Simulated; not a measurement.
# 1T-SbSeBr monolayer: electron bands

1T-SbSeBr monolayer, with a = 4.013 Å in the plane. The bands below were calculated with the PBE functional (a plane-wave cutoff of 420 eV and 12 × 12 × 1 k-points). Zero is the top of the valence band.

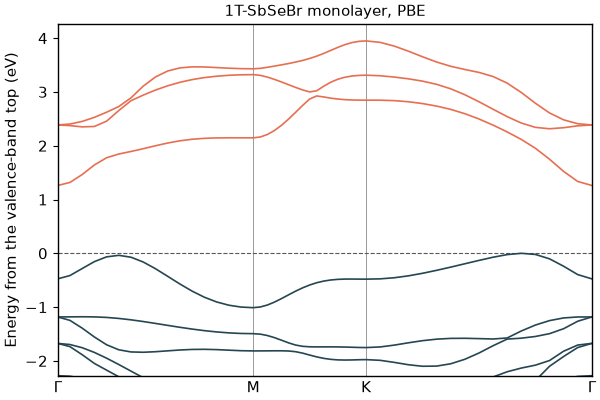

**Where on the path does the valence band peak?** Between Γ and K (about 31 % of the way from Γ).

**Where is the bottom of the conduction band?** At Γ.

**Is the gap on this path direct, and how large is it?** Indirect, 1.26 eV; the smallest vertical gap is 1.73 eV.

Gaps from PBE tend to fall short of measured ones, often by a third or more. Spin–orbit coupling is left out.

Measured cost: 12 s on 2 threads of Intel Xeon Platinum 8375C at 2.90GHz (Ice Lake), shared host (SCF, bands and DOS, PBE-D3(BJ), SbSeBr, 3 atoms, k-mesh 12×12×1, cutoff 420 eV).
